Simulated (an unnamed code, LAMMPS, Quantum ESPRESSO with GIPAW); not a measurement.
# From 17O NMR to local structure in Si4Al4H10O19

The model is a hydrous aluminosilicate glass of 37 atoms, Si4Al4H10O19, relaxed by DFT. Its 17O parameters were calculated by GIPAW (PBE, shifts against liquid water), field gradients by PAW.

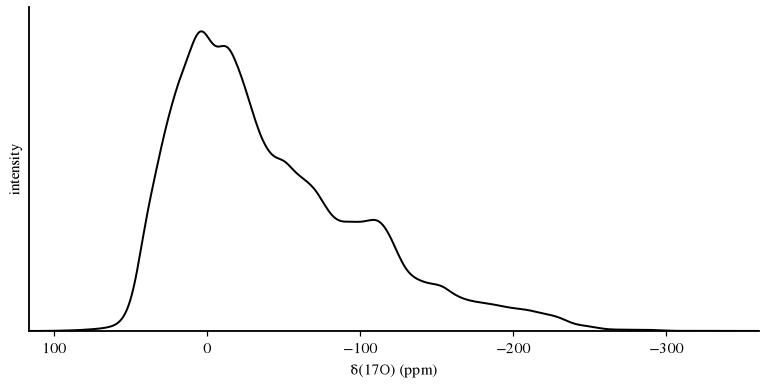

Simulated spectrum: 17O fast MAS, 9.4 T (54.3 MHz), central transition to second order, lines broadened by 12 ppm; rigid lattice, with dipolar and J couplings and satellite transitions left out. Well-separated maxima, weaker and overlapping ones left out (ppm: height): 4: 1.00.

```
line  δ_iso (ppm)  span on the shift scale (ppm)  |C_Q| (MHz)   η_Q
   1         57.7                           46.3         5.71  0.32
   2         55.5                           45.8         4.17  0.14
   3         54.5                           48.1         4.69  0.84
   4         54.2                           56.8         4.74  0.14
   5         49.2                           82.6         7.05  0.95
   6         48.3                           55.9         4.88  0.31
   7         43.7                           42.9         4.67  0.11
   8         42.2                           41.5         6.03  0.86
   9         40.8                           40.1         7.39  0.66
  10         40.4                           51.2         4.92  0.38
  11         38.9                           52.2         4.90  0.39
  12         34.6                           45.3         7.28  0.69
  13         34.0                           58.6         7.06  0.63
  14         28.6                           47.9         7.01  0.85
  15         27.7                           48.2         5.20  0.44
  16         24.9                           61.4         3.69  0.36
  17         18.1                           35.2         7.72  0.50
  18         16.4                           37.3         5.47  0.82
  19          8.7                           17.8         6.47  0.92
```

Q: Sort the O atoms by their surroundings.

In the model: bridging Si-O-Si: lines 1, 3; bridging Al-O-Si: lines 2, 4, 6, 7, 10, 11; bridging Al-OH-Si: lines 5, 9; Si-OH: lines 8, 12, 13, 14; bridging Al-OH-Al: lines 15, 18, 19; bridging Al-O-Al: line 16; Al-OH: line 17. Some classes lie closer than the error of the calculation, or overlap, so these parameters alone don't settle every line.

```
atom       surroundings  mean bond (Å)  bridge angle (°)  δ_iso (ppm)
 O26   bridging Si-O-Si          1.642               128         57.7
 O35   bridging Al-O-Si          1.671               144         55.5
 O22   bridging Si-O-Si          1.663               125         54.5
 O29   bridging Al-O-Si          1.679               161         54.2
 O30  bridging Al-OH-Si          1.858               130         49.2
 O21   bridging Al-O-Si          1.670               158         48.3
 O19   bridging Al-O-Si          1.662               143         43.7
 O32              Si-OH          1.655                 -         42.2
 O23  bridging Al-OH-Si          1.807               130         40.8
 O20   bridging Al-O-Si          1.671               151         40.4
 O28   bridging Al-O-Si          1.691               154         38.9
 O36              Si-OH          1.661                 -         34.6
 O34              Si-OH          1.687                 -         34.0
 O25              Si-OH          1.659                 -         28.6
 O37  bridging Al-OH-Al          1.823               146         27.7
 O27   bridging Al-O-Al          1.735               145         24.9
 O24              Al-OH          1.737                 -         18.1
 O33  bridging Al-OH-Al          1.806               122         16.4
 O31  bridging Al-OH-Al          1.820               116          8.7
```

Al-O-Si bridges have a mean P_Q of 4.8 MHz and Si-O-Si bridges 5.5 MHz. A cell this small, quenched at 10 K/ps, samples local units but gives no reliable shares of them. The protons were placed by hand on the quenched network, so some sit on bridging oxygens, where a real glass might have hydrolysed the bridge. In tests on four oxide crystals this set-up gave field gradients 4 to 9 % above those of a second PAW code at oxygen, and 6 % below at Al in corundum. The k mesh (2×2×2, shifted) is coarse and was not converged for this cell. The reference line of 17O has a scatter of 5.0 ppm.

Wall times in the study that this comes from, which may hold more runs than are used here (PBE, Al4Si4H10O19, 37 atoms, k-mesh 2×2×2), on shared hosts:

| program | run | cutoff | hardware | wall time |
| --- | --- | --- | --- | --- |
| unnamed code | SCF and fields at the nuclei | 420 eV | 4 threads of Arm Neoverse V1 | 13 s |

Each time is that of one step. Some steps read the files of earlier runs, which need not all be listed here.

[Logs are printed without paths, hosts, clocks, repeated set-up lines and the standing remarks that a program may print on its own settings, such as how far it seeks lower states.]

[Hosts, paths, dates, database ids (printed as entryN), source tags and the programs' standing remarks are cut or masked in the printed files.]

[Where a shifted k mesh is named, it is that of the shielding runs; field gradients and relaxations by the unnamed code can have run on the unshifted mesh.]

[This study's Quantum ESPRESSO runs used a patched development version (8.0dev).]
